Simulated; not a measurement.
| atom | x (Å) | y (Å) | z (Å) |
| --- | --- | --- | --- |
| Al | -0.3545 | 0.0175 | -0.0613 |
| N | 1.6322 | -0.2880 | 0.2729 |
| O | -0.6921 | -1.5328 | -0.7849 |
| C | -1.1574 | -1.5617 | 0.6152 |
| H | 1.6853 | -1.2697 | 0.0062 |
| C | -0.5688 | 1.8713 | -0.6280 |
| H | 2.2786 | 0.2384 | -0.3056 |
| H | 1.9285 | -0.2020 | 1.2388 |
| H | -0.6539 | -2.3343 | 1.2062 |
| H | -2.2393 | -1.6997 | 0.6847 |
| H | -0.0047 | 2.0858 | -1.5418 |
| H | -1.6180 | 2.0947 | -0.8388 |
| H | -0.2359 | 2.5804 | 0.1364 |

The product side of a reaction path; geometry: PBE0-D4/def2-TZVP; a saddle point, not a minimum.

Theory: RKS PBE0-D4/def2-TZVPP.

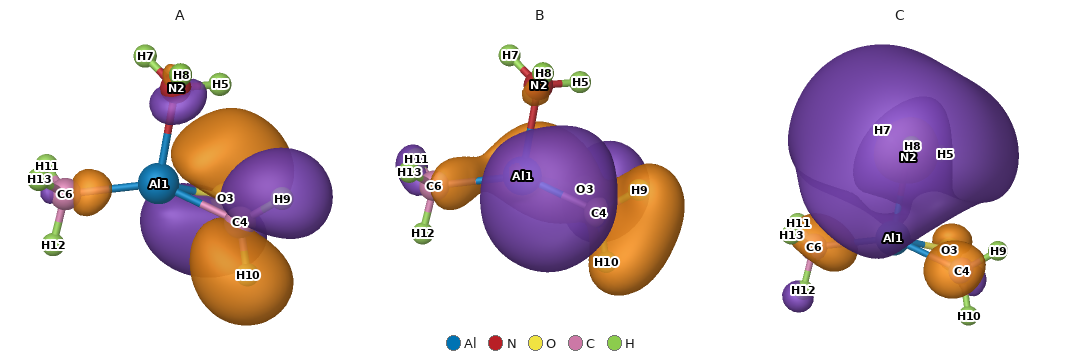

C2H8AlNO. Three frontier orbitals at ±0.06 Å⁻³ᐟ² (orange and purple are the two phases), in no order.

> Which picture is the HOMO−1, the HOMO and the LUMO?

A is the HOMO−1 (−6.44 eV). It lies mainly on O3 (about 65 %), C4 (about 10 %), H9 (about 5 %) and H10 (about 5 %). B is the HOMO (−5.23 eV). Its weight (Hirshfeld) is mainly on C4 (about 35 %), O3 (about 30 %) and Al1 (about 20 %). C is the LUMO (−0.30 eV). Its weight (Hirshfeld) is mainly on H8 (about 20 %), H7 (about 20 %), Al1 (about 15 %), N2 (about 15 %) and H5 (about 10 %).

> What is the HOMO–LUMO gap?

4.93 eV between the orbital energies.

Cost: the PBE0-D4/def2-TZVPP run behind this (13 atoms in its input) needed 1.6 s on 8 threads of virtual AMD Turin. Command: `dft run in.yaml --threads 8 --pin off --events-out ev --progress --plain --max-ram 19148MiB`. The host was shared, and the program was a development build.
